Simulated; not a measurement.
## Simulated STM of Ni(100)-(3x1) missing row

Aim: Tersoff-Hamann images and vacuum spectra of Ni(100)-(3x1) missing row.

Main program and level: unnamed code; plane-wave DFT, PBE-D3(BJ), built-in PAW, in the first sound run; inputs show where later runs differ.

**1. Set-up**

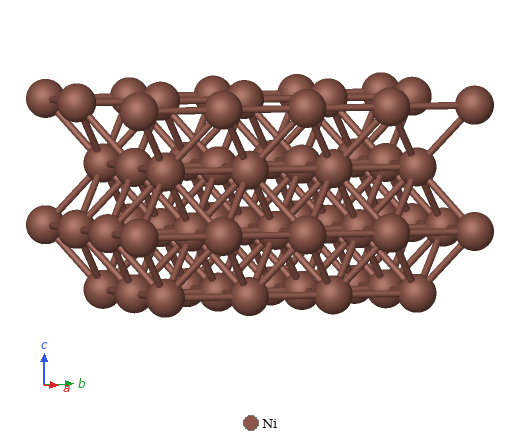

The starting structure, seen from the side, with the c axis up (nickel brown). 1×4×1 cells are drawn. Some periodic images of atoms are drawn too.

The cell holds 11 atoms: 11 Ni. Cell: a = 7.467 Å, b = 2.489 Å, c = 22.280 Å, α = 90.0°, β = 90.0°, γ = 90.0°. Vacuum lies along c.

**2. Relaxation**

The structure is relaxed first, because levels and dipoles at a surface follow the positions of the outer atoms.

input.yaml

```yaml
crystal:
  lattice:
    - [7.4670476093, 0.0, 0.0]
    - [0.0, 2.4890158698, 0.0]
    - [0.0, 0.0, 22.28]
  atoms:
    - { symbol: Ni, position: [0.16666667, 0.5, 0.381508079], spin: 0.7 }
    - { symbol: Ni, position: [0.5, 0.5, 0.381508079], spin: 0.7 }
    - { symbol: Ni, position: [0.83333333, 0.5, 0.381508079], spin: 0.7 }
    - { symbol: Ni, position: [0.0, 0.0, 0.460502693], spin: 0.7 }
    - { symbol: Ni, position: [0.33333333, 0.0, 0.460502693], spin: 0.7 }
    - { symbol: Ni, position: [0.66666667, 0.0, 0.460502693], spin: 0.7 }
    - { symbol: Ni, position: [0.16666667, 0.5, 0.539497307], spin: 0.7 }
    - { symbol: Ni, position: [0.5, 0.5, 0.539497307], spin: 0.7 }
    - { symbol: Ni, position: [0.83333333, 0.5, 0.539497307], spin: 0.7 }
    - { symbol: Ni, position: [0.0, 0.0, 0.618491921], spin: 0.7 }
    - { symbol: Ni, position: [0.33333333, 0.0, 0.618491921], spin: 0.7 }
magnetization:
  spin_polarized: true
kpoints:
  mp_grid: { grid: [4, 11, 1] }
hamiltonian:
  xc: pbe
  dispersion: d3bj
scf:
  occupations: { method: fermi_dirac, width: 0.1 }
  convergence: { dr2_threshold: 1.0e-08 }
efield:
  axis: 3
  dipole_correction: true
  ramp_position: 0.97
  ramp_width: 0.06
relax:
  f_tol: 0.015
  max_steps: 90
  constraints: [{ sites: [0, 1, 2, 3, 4, 5] }]
output:
  write_potential: true
  write_density: true
  volumetric_format: npy
```

The run is started by

```
dft run input.yaml --threads 4 --pin off --max-ram 12288MiB --backend cpu --events-out ev --progress --plain --runs-dir out
```

Numbers of over 12 decimals in the logs are rounded to 6 here.

Output:

```text
Engine: dft, aarch64-unknown-linux-gnu
Pseudopotentials: kind: paw
Pseudopotential: Ni, paw, valence charge 18, recommended cutoff 420 eV (normal), Ni.paw
Functional definition: PBE
  parameter kappa = 0.804
  parameter beta = 0.066725
  exchange = pbe_x(kappa = kappa, mu = beta*pi^2/3)
  correlation = pbe_c(beta = beta)
Crystal: 11 atoms, lattice volume = 414.087 Å³
Basis set: ecut = 420 eV, 8107 PW (Γ), exchange–correlation on 100×36×300 points (8 copies of the dense FFT grid, shifted against one another)
Bands: 124, of which v1, the nominal top of the filled ones, is band 99 counted from 1 (98 counted from 0)
Symmetry: 4 space group operations
k-points: 18 of 44
Non-local potential: Ni, projectors of the file, l = 0: 3, l = 1: 2, l = 2: 3, l = 3: 1
PAW form: soft (Blöchl's): semilocal exchange-correlation on the pseudo side does not see the compensation charge
PAW one-centre angular grid: Ni, 590 points (default); XC on 64 Gauss nodes
Initial density: superposition of atomic densities (neutral atoms: chi_scale 0, normalization atom)
Starting moments: Σ|m| = 7.7 μB on 11 of 11 sites
Initial wavefunctions: pseudopotential atomic-orbital guess
Functional: x = pbe(κ = 0.804, μ = 0.219515), c = pbe(β = 0.066725)
SCF iter   1: F=—  HF=-64223.796092 eV  |F-HF|=—  |Δ(HF+E_count)|=         —  Δρ=2.12e-2 (↑1.68e-2 ↓2.12e-2)  dr2=1.13e1  dr2_m=7.59e-1  M=8.296 μB ∫|m|=8.681 μB  β_m=1.00  ethr=3.10e-3  p=0.000 e·Å  D=2.23e-8 V/Å  ΔV_dip=-0.00 eV  dr2_dipole=7.08e-2  V_vac-E_F(+/−)=7.06/7.06 eV  ⟨swp⟩=9.9  Hψ=22231  notcnv=0  defer=203
Mixer restart at iter 1: flushing history
efield: sawtooth ramp at fractional position 0.9700 (set: `efield.ramp_position`, or a place that a band, a saddle search or an elastic batch's reference lends), width 0.0600; the density the first Hamiltonian is built on has a dipole p = 0.000 e·Å; the dipole correction subtracts the counter field D = 2.23e-8 V/Å, which shifts the + side's vacuum level by -0.00 eV against the − side's; the planar-averaged density in the ramp window peaks in size at 2.4e-5 e/Å³
preconditioner: auto → LDOS  [metal: Δε(μ)=0.002 eV  Ē_g=6.787 eV  σ=0.100 eV  W_gap=0.00  n_scr=76 (ndim 8)  ℏωp=19.1 eV  f_vac=0.627  D(μ)=24.05/eV (n_scr^D=254)]
spin=Collinear: LDOS preconditioning applied to the charge; magnetization (m = ρ↑ − ρ↓) channel mixes plain (no charge-response kernel on spin).
SCF iter   2: F=—  HF=-64225.944038 eV  |F-HF|=—  |Δ(HF+E_count)|=    2.15e0  Δρ=1.31e-2 (↑1.31e-2 ↓1.01e-2)  dr2=2.63e0  dr2_m=1.72e-2  M=8.228 μB ∫|m|=8.941 μB  β_m=0.34  ethr=3.10e-3  p=0.015 e·Å  D=6.42e-3 V/Å  ΔV_dip=-0.14 eV  dr2_dipole=3.39e-2  V_vac-E_F(+/−)=6.07/6.21 eV  ⟨swp⟩=2.4  Hψ=7544  notcnv=0  defer=324
density mixer auto → msr1: a metal under ldos (density of states about μ 3.94 of a free-electron gas's, 76 screened modes)
SCF iter   3: F=—  HF=-64230.527168 eV  |F-HF|=—  |Δ(HF+E_count)|=    4.58e0  Δρ=4.48e-3 (↑3.71e-3 ↓4.48e-3)  dr2=3.87e-1  dr2_m=5.50e-3  M=8.235 μB ∫|m|=9.064 μB  β_m=0.43  ethr=1.33e-3  p=0.023 e·Å  D=9.91e-3 V/Å  ΔV_dip=-0.22 eV  dr2_dipole=9.81e-3  V_vac-E_F(+/−)=5.47/5.69 eV  ⟨swp⟩=3.1  Hψ=7247  notcnv=0  defer=316
SCF iter   4: F=—  HF=-64233.650332 eV  |F-HF|=—  |Δ(HF+E_count)|=    3.12e0  Δρ=6.57e-3 (↑3.87e-3 ↓6.57e-3)  dr2=2.98e-1  dr2_m=1.34e-2  M=8.072 μB ∫|m|=9.042 μB  β_m=0.71  ethr=1.95e-4  p=0.030 e·Å  D=1.31e-2 V/Å  ΔV_dip=-0.29 eV  dr2_dipole=4.32e-4  V_vac-E_F(+/−)=4.98/5.27 eV  ⟨swp⟩=2.4  Hψ=7331  notcnv=0  defer=318
SCF iter   5: F=—  HF=-64234.936277 eV  |F-HF|=—  |Δ(HF+E_count)|=         —  Δρ=5.62e-3 (↑3.03e-3 ↓5.62e-3)  dr2=1.40e-1  dr2_m=3.24e-2  M=7.657 μB ∫|m|=8.709 μB  β_m=0.71  ethr=1.50e-4  p=0.029 e·Å  D=1.25e-2 V/Å  ΔV_dip=-0.28 eV  dr2_dipole=2.86e-4  V_vac-E_F(+/−)=4.70/4.97 eV  ⟨swp⟩=2.6  Hψ=8459  notcnv=0  defer=322
SCF iter   6: F=—  HF=-64234.941471 eV  |F-HF|=—  |Δ(HF+E_count)|=   5.19e-3  Δρ=5.24e-3 (↑2.00e-3 ↓5.24e-3)  dr2=1.22e-1  dr2_m=1.26e-2  M=7.543 μB ∫|m|=8.578 μB  β_m=0.61  ethr=7.08e-5  p=0.031 e·Å  D=1.37e-2 V/Å  ΔV_dip=-0.31 eV  dr2_dipole=5.51e-5  V_vac-E_F(+/−)=4.66/4.97 eV  ⟨swp⟩=2.1  Hψ=8050  notcnv=0  defer=353
SCF iter   7: F=—  HF=-64234.917225 eV  |F-HF|=—  |Δ(HF+E_count)|=   2.42e-2  Δρ=1.30e-3 (↑1.10e-3 ↓1.30e-3)  dr2=1.25e-2  dr2_m=8.80e-4  M=7.592 μB ∫|m|=8.630 μB  β_m=0.59  ethr=6.17e-5  p=0.030 e·Å  D=1.32e-2 V/Å  ΔV_dip=-0.30 eV  dr2_dipole=9.30e-6  V_vac-E_F(+/−)=4.62/4.92 eV  ⟨swp⟩=2.0  Hψ=6907  notcnv=0  defer=334
SCF iter   8: F=—  HF=-64234.915411 eV  |F-HF|=—  |Δ(HF+E_count)|=   1.81e-3  Δρ=5.51e-4 (↑2.44e-4 ↓5.51e-4)  dr2=1.48e-3  dr2_m=2.78e-4  M=7.569 μB ∫|m|=8.603 μB  β_m=0.62  ethr=6.32e-6  p=0.031 e·Å  D=1.35e-2 V/Å  ΔV_dip=-0.30 eV  dr2_dipole=2.97e-5  V_vac-E_F(+/−)=4.61/4.91 eV  ⟨swp⟩=3.0  Hψ=9669  notcnv=0  defer=346
SCF iter   9: F=—  HF=-64234.915579 eV  |F-HF|=—  |Δ(HF+E_count)|=   1.68e-4  Δρ=2.92e-4 (↑1.63e-4 ↓2.92e-4)  dr2=4.49e-4  dr2_m=7.05e-5  M=7.562 μB ∫|m|=8.600 μB  β_m=0.57  ethr=7.50e-7  p=0.032 e·Å  D=1.38e-2 V/Å  ΔV_dip=-0.31 eV  dr2_dipole=2.29e-6  V_vac-E_F(+/−)=4.58/4.89 eV  ⟨swp⟩=2.1  Hψ=7931  notcnv=0  defer=347
SCF iter  10: F=—  HF=-64234.915456 eV  |F-HF|=—  |Δ(HF+E_count)|=   1.23e-4  Δρ=7.55e-5 (↑7.41e-5 ↓7.55e-5)  dr2=4.44e-5  dr2_m=8.33e-6  M=7.560 μB ∫|m|=8.602 μB  β_m=0.56  ethr=2.27e-7  p=0.032 e·Å  D=1.39e-2 V/Å  ΔV_dip=-0.31 eV  dr2_dipole=2.59e-6  V_vac-E_F(+/−)=4.57/4.88 eV  ⟨swp⟩=2.1  Hψ=7958  notcnv=0  defer=345
SCF iter  11: F=—  HF=-64234.915502 eV  |F-HF|=—  |Δ(HF+E_count)|=   4.59e-5  Δρ=4.93e-5 (↑3.71e-5 ↓4.93e-5)  dr2=1.41e-5  dr2_m=1.97e-6  M=7.561 μB ∫|m|=8.603 μB  β_m=0.50  ethr=2.24e-8  p=0.032 e·Å  D=1.39e-2 V/Å  ΔV_dip=-0.31 eV  dr2_dipole=7.08e-8  V_vac-E_F(+/−)=4.57/4.88 eV  ⟨swp⟩=2.8  Hψ=9083  notcnv=0  defer=344
SCF iter  12: F=—  HF=-64234.915499 eV  |F-HF|=—  |Δ(HF+E_count)|=   3.15e-6  Δρ=2.27e-5 (↑1.39e-5 ↓2.27e-5)  dr2=2.16e-6  dr2_m=4.66e-7  M=7.562 μB ∫|m|=8.604 μB  β_m=0.61  ethr=7.11e-9  p=0.032 e·Å  D=1.40e-2 V/Å  ΔV_dip=-0.31 eV  dr2_dipole=4.59e-9  V_vac-E_F(+/−)=4.57/4.88 eV  ⟨swp⟩=2.6  Hψ=8272  notcnv=0  defer=344
SCF iter  13: F=—  HF=-64234.915501 eV  |F-HF|=—  |Δ(HF+E_count)|=   2.68e-6  Δρ=1.34e-5 (↑5.80e-6 ↓1.34e-5)  dr2=4.38e-7  dr2_m=2.07e-7  M=7.562 μB ∫|m|=8.605 μB  β_m=0.70  ethr=1.09e-9  p=0.032 e·Å  D=1.40e-2 V/Å  ΔV_dip=-0.31 eV  dr2_dipole=1.98e-11  V_vac-E_F(+/−)=4.57/4.88 eV  ⟨swp⟩=2.5  Hψ=7536  notcnv=0  defer=344
[...]
SCF iter   5: F=—  HF=-64235.039835 eV  |F-HF|=—  |Δ(HF+E_count)|=   1.88e-5  Δρ=2.50e-5 (↑2.47e-5 ↓2.50e-5)  dr2=2.76e-6  dr2_m=2.00e-6  M=7.460 μB ∫|m|=8.480 μB  β_m=0.67  ethr=1.15e-8  p=0.025 e·Å  D=1.11e-2 V/Å  ΔV_dip=-0.25 eV  dr2_dipole=4.03e-8  V_vac-E_F(+/−)=4.64/4.88 eV  ⟨swp⟩=2.0  Hψ=6379  notcnv=0  defer=360
SCF iter   6: F=—  HF=-64235.039841 eV  |F-HF|=—  |Δ(HF+E_count)|=   5.46e-6  Δρ=1.81e-5 (↑1.81e-5 ↓1.63e-5)  dr2=3.45e-6  dr2_m=5.87e-7  M=7.461 μB ∫|m|=8.481 μB  β_m=0.60  ethr=1.39e-9  p=0.026 e·Å  D=1.12e-2 V/Å  ΔV_dip=-0.25 eV  dr2_dipole=4.29e-7  V_vac-E_F(+/−)=4.63/4.88 eV  ⟨swp⟩=2.5  Hψ=8373  notcnv=0  defer=360
SCF iter   7: F=—  HF=-64235.039841 eV  |F-HF|=—  |Δ(HF+E_count)|=   4.63e-7  Δρ=1.02e-5 (↑1.02e-5 ↓7.70e-6)  dr2=5.61e-7  dr2_m=1.20e-7  M=7.461 μB ∫|m|=8.481 μB  β_m=0.59  ethr=1.39e-9  p=0.026 e·Å  D=1.12e-2 V/Å  ΔV_dip=-0.25 eV  dr2_dipole=3.95e-11  V_vac-E_F(+/−)=4.63/4.88 eV  ⟨swp⟩=2.3  Hψ=7909  notcnv=0  defer=360
SCF iter   8: F=—  HF=-64235.039841 eV  |F-HF|=—  |Δ(HF+E_count)|=   5.42e-8  Δρ=4.83e-6 (↑2.61e-6 ↓4.83e-6)  dr2=1.25e-7  dr2_m=2.88e-8  M=7.461 μB ∫|m|=8.481 μB  β_m=0.58  ethr=2.83e-10  p=0.026 e·Å  D=1.12e-2 V/Å  ΔV_dip=-0.25 eV  dr2_dipole=1.12e-8  V_vac-E_F(+/−)=4.63/4.88 eV  ⟨swp⟩=2.4  Hψ=7948  notcnv=0  defer=360
SCF iter   9: F=—  HF=-64235.039841 eV  |F-HF|=—  |Δ(HF+E_count)|=   1.12e-7  Δρ=2.13e-6 (↑1.22e-6 ↓2.13e-6)  dr2=5.12e-8  dr2_m=6.75e-9  M=7.461 μB ∫|m|=8.482 μB  β_m=0.59  ethr=6.31e-11  p=0.026 e·Å  D=1.12e-2 V/Å  ΔV_dip=-0.25 eV  dr2_dipole=5.46e-10  V_vac-E_F(+/−)=4.63/4.88 eV  ⟨swp⟩=2.0  Hψ=6342  notcnv=0  defer=360
SCF iter  10: F=—  HF=-64235.039841 eV  |F-HF|=—  |Δ(HF+E_count)|=   2.92e-8  Δρ=1.48e-6 (↑8.52e-7 ↓1.48e-6)  dr2=1.05e-8  dr2_m=2.47e-9  M=7.461 μB ∫|m|=8.482 μB  β_m=0.55  ethr=2.58e-11  p=0.026 e·Å  D=1.12e-2 V/Å  ΔV_dip=-0.25 eV  dr2_dipole=8.13e-10  V_vac-E_F(+/−)=4.63/4.88 eV  ⟨swp⟩=2.0  Hψ=6395  notcnv=0  defer=360
SCF iter  11: F=—  HF=-64235.039841 eV  |F-HF|=—  |Δ(HF+E_count)|=   5.41e-9  Δρ=5.51e-7 (↑5.51e-7 ↓3.46e-7)  dr2=1.98e-9  dr2_m=1.28e-10  M=7.461 μB ∫|m|=8.482 μB  β_m=0.48  ethr=5.30e-12  p=0.026 e·Å  D=1.12e-2 V/Å  ΔV_dip=-0.25 eV  dr2_dipole=1.31e-10  V_vac-E_F(+/−)=4.63/4.88 eV  ⟨swp⟩=2.8  Hψ=8776  notcnv=0  defer=360
SCF iter  12: F=—  HF=-64235.039841 eV  |F-HF|=—  |Δ(HF+E_count)|=  1.38e-10  Δρ=1.61e-6 (↑2.40e-7 ↓1.61e-6)  dr2=1.76e-8  dr2_m=2.00e-9  M=7.461 μB ∫|m|=8.482 μB  β_m=0.45  ethr=1.00e-12  p=0.026 e·Å  D=1.12e-2 V/Å  ΔV_dip=-0.25 eV  dr2_dipole=1.18e-9  V_vac-E_F(+/−)=4.63/4.88 eV  ⟨swp⟩=2.8  Hψ=8595  notcnv=0  defer=360
SCF iter  13: F=-64235.039841 eV  HF=-64235.039841 eV  |F-HF|=7.33e-9  |Δ(HF+E_count)|=  8.73e-10  Δρ=1.10e-6 (↑1.25e-7 ↓1.10e-6)  dr2=8.37e-9  dr2_m=1.02e-9  M=7.461 μB ∫|m|=8.482 μB  ethr=1.00e-12  p=0.026 e·Å  D=1.12e-2 V/Å  ΔV_dip=-0.25 eV  dr2_dipole=8.53e-10  V_vac-E_F(+/−)=4.63/4.88 eV  ⟨swp⟩=5.9  Hψ=24202  notcnv=0
SCF 4 converged in 13 iterations: F = -64235.039841 eV  dr2 = 8.37e-9
relax step   4: F+E_penalty+E_count = -64235.03984116 eV  Δ(F+E_penalty+E_count) = -4.923e-4 eV  max|allowed force component| = 7.648e-3 eV/Å  Δτ_max = 0.0075 Å  (13 SCF iters, accepted)
NSCF: frozen V_eff on 18 k-points
the band table was solved once a step of the walk had ended and its energy, with any forces and stress, was formed, with the checks that follow a solve (23618 applications of the Hamiltonian). They found nothing against the state; the energy, forces and stress were not computed again (output.eigenvalues in the input reference)
WARN: The output density's exchange-correlation potential varies sharply where the density is thin. Do not read a vacuum level from v_tot or v_xc, or from such a field of the output density. On a cell that repeats whose density bears no net charge and no dipole along the vacuum's axis use v_es (v_loc + v_h of the components); under efield.dipole_correction with no amplitude use v_es + v_field, which holds any externa [...]
SCF converged after 13 iterations
Magnetization: 7.4612 μB (102.7306 up, 95.2694 down)
Absolute magnetization: 8.4896 μB (∫|ρ↑−ρ↓|, with the PAW one-centre terms)
Spin contamination: 0.1079 ħ² per cell (⟨S²⟩ above its minimum at these occupations)
Per-site moments (μB) at R_I (Å): [(0.772616, 1.026719), (0.740454, 1.026719), (0.740454, 1.026719), (0.698429, 1.007810), (0.698429, 1.007810), (0.638609, 1.018813), (0.679032, 0.990879), (0.709054, 0.991341), (0.709054, 0.991341), (0.753937, 0.990879), (0.753937, 0.990879)]
Free energy (F): -64235.039841 eV
Harris-Foulkes:  -64235.039841 eV  (|F-HF|=7.33e-9)
Internal energy: -64234.384713 eV  (E = F + TS)
E sigma→0 (E₀):  -64234.712277 eV
Entropy (-TS):   -0.655128 eV (-59.557 meV/atom)
Fermi energy:    1.931387 eV
Dipole field:    D = 0.011242 V/Å  (p = 0.025726 e·Å, saw-weighted, corrected)
Work function:   Φ+ = 4.6336 eV   Φ− = 4.8841 eV
Levels:          The Fermi level and band energies are counted from a zero that moves with the ramp; work functions are not
--- Per-component energies (eV) ---
  E_band       = -6300.415518
  E_kinetic    = 3097.393453
  E_local      = -400323.507905  (includes V_loc(G=0)·N_el)
  E_nonlocal   = 7016.889092
  E_hartree    = 195454.991119
  E_xc         = -921.609843
  E_vxc        = -1187.370117  (∫ρ·V_xc dr)
  E_paw        = -17947.196705  (= ΣΔE_a)
  E_vpaw       = -5814.411034  (= ΣTr[D̂ρ^β])
  E_aug_tail   = 0.005822  (compensation charges beyond the density's cutoff)
  E_efield     = 0.000145  (sawtooth field / dipole correction)
  E_vefield    = 0.614524  (∫n·V_field dr)
  E_ewald      = 149392.065394
  E_disp       = -3.415285  (pairwise vdW)
  E_smearing   = -0.655128  (= −TS)
  E_closure    = 0.000000  (closes the sum)
  Σ components = -64235.039841   (vs F -64235.039841, Δ=0.00e0)
--- Forces (eV/Å), atoms counted from 1 ---
  atom   1  Ni     0.00000000     0.00000000     0.43174489
  atom   2  Ni     0.00084255     0.00000000     0.35251183
  atom   3  Ni    -0.00084255     0.00000000     0.35251183
  atom   4  Ni    -0.17188202     0.00000000    -0.42392098
  atom   5  Ni     0.17188202     0.00000000    -0.42392098
  atom   6  Ni     0.00000000     0.00000000    -0.29631459
  atom   7  Ni     0.00000000     0.00000000    -0.00764800
  atom   8  Ni     0.00381506     0.00000000     0.00504735
  atom   9  Ni    -0.00381506     0.00000000     0.00504735
  atom  10  Ni     0.00075583     0.00000000     0.00244973
  atom  11  Ni    -0.00075583     0.00000000     0.00244973
  max |Σ_I F_I| component: 4.18e-5 eV/Å
--- Band table (eV; the first three rows and the last of 36) ---
  k-point 0 ↑: bands = [... 95 lower, 1.1502, 1.1506, 1.2061, 1.2677, 1.2791, 1.3110, 1.3132, 1.3480, ... 21 higher]
  k-point 1 ↑: bands = [... 95 lower, 1.1225, 1.1451, 1.1534, 1.2478, 1.2523, 1.2645, 1.2985, 1.3307, ... 21 higher]
  k-point 2 ↑: bands = [... 95 lower, 1.0692, 1.1180, 1.1193, 1.2381, 1.2540, 1.2857, 1.3983, 1.4139, ... 21 higher]
  k-point 17 ↓: bands = [... 95 lower, 2.2373, 2.2751, 2.3483, 2.5659, 3.0580, 3.1498, 3.4774, 3.8715, ... 21 higher]
--- Relaxed structure (4 steps of the walk, 4 accepted, 0 SCFs on fresh bases) ---
  F+E_penalty+E_count = -64235.03984116 eV   max|allowed force component| = 7.648e-3 eV/Å
  atoms:
    - { symbol: Ni, position: [0.166667, 0.5, 0.381508079] }
    - { symbol: Ni, position: [0.500000, 0.5, 0.381508079] }
    - { symbol: Ni, position: [0.833333, 0.5, 0.381508079] }
    - { symbol: Ni, position: [1.6666666607429387e-9, 0.0, 0.460503] }
    - { symbol: Ni, position: [0.333333, 0.0, 0.460503] }
    - { symbol: Ni, position: [0.666667, 0.0, 0.460503] }
    - { symbol: Ni, position: [0.166667, 0.5, 0.536560] }
    - { symbol: Ni, position: [0.505743, 0.5, 0.539623] }
    - { symbol: Ni, position: [0.827590, 0.5, 0.539623] }
    - { symbol: Ni, position: [0.00409996, 0.0, 0.610962] }
    - { symbol: Ni, position: [0.329233, 0.0, 0.610962] }
```

Run time: 6.5 min. Hardware: 4 threads of Arm Neoverse V1, shared host; peak memory 2 GiB; 26 min of CPU time.

Step by step:

```
step  energy less that of the first step (eV)  largest force component (eV/Å)
   1                                   0.0000                          0.6833
   2                                  -0.0769                          0.4224
   3                                  -0.1238                          0.0508
   4                                  -0.1243                          0.0076
```

The run keeps the 4 symmetry operations that it works with, so distortions that break them were not tested.

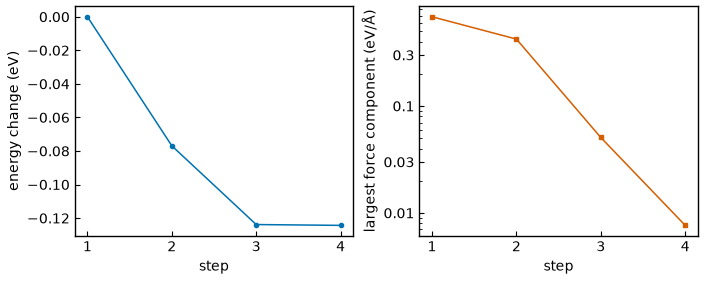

Energy and largest force along the relaxation.

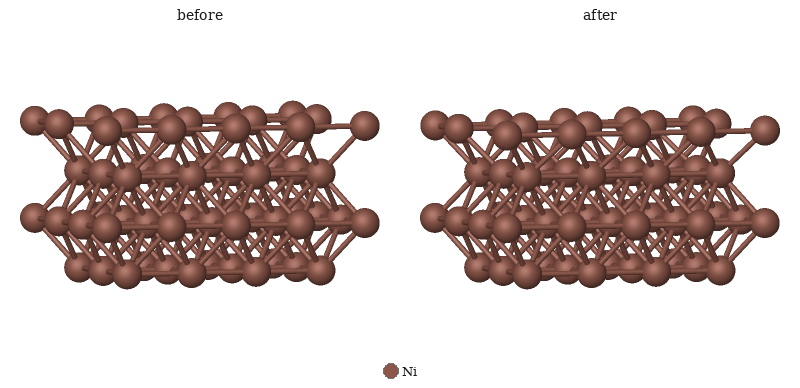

Before and after, at one scale.

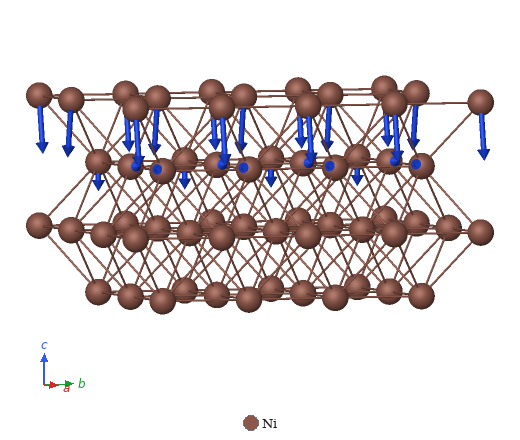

Displacements in the relaxation, exaggerated; the longest in the cell stands for 0.17 Å. 1×4×1 cells are drawn. Some periodic images of atoms are drawn too.

The atoms that moved most (Å):

```
atom      dx     dy      dz  length
Ni10   0.031  0.000  -0.168   0.171
Ni11  -0.031  0.000  -0.168   0.171
 Ni7   0.000  0.000  -0.065   0.065
 Ni8   0.043  0.000   0.003   0.043
 Ni9  -0.043  0.000   0.003   0.043
```

Numbers from this step:

```
energy at zero smearing        : -64234.7123 eV
total moment                   : 7.461 μB
work function, upper face      : 4.634 eV
work function, lower face      : 4.884 eV
dipole along the normal        : 0.02573 e·Å
step between the vacuum levels : -0.2505 eV
```

Site moment by atom:

```
atom  site moment (μB)
 Ni1             0.773
 Ni2             0.740
 Ni3             0.740
 Ni4             0.698
 Ni5             0.698
 Ni6             0.639
 Ni7             0.679
 Ni8             0.709
 Ni9             0.709
Ni10             0.754
Ni11             0.754
```

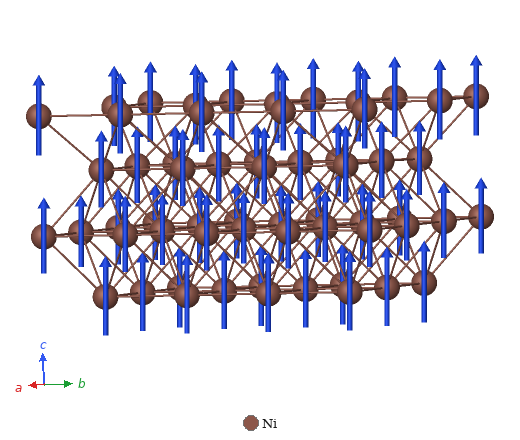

Site moment as arrows, the longest 0.773 μB. Up and down stand for the sign. Arrows give size and sign along the axis of quantisation, drawn up and down the page. 1×4×1 cells are drawn. Some periodic images of atoms are drawn too.

The relaxation took 4 steps and lowered the energy by 0.12 eV; the largest force on the free atoms ends at 0.0076 eV/Å.

The work function of the upper face is 4.63 eV.

[end of part 1 of 4]

[Logs are printed without paths, hosts, clocks, repeated set-up lines and the standing remarks that a program may print on its own settings, such as how far it seeks lower states.]

[Hosts, paths, dates, database ids (printed as entryN), source tags and the programs' standing remarks are cut or masked in the printed files.]
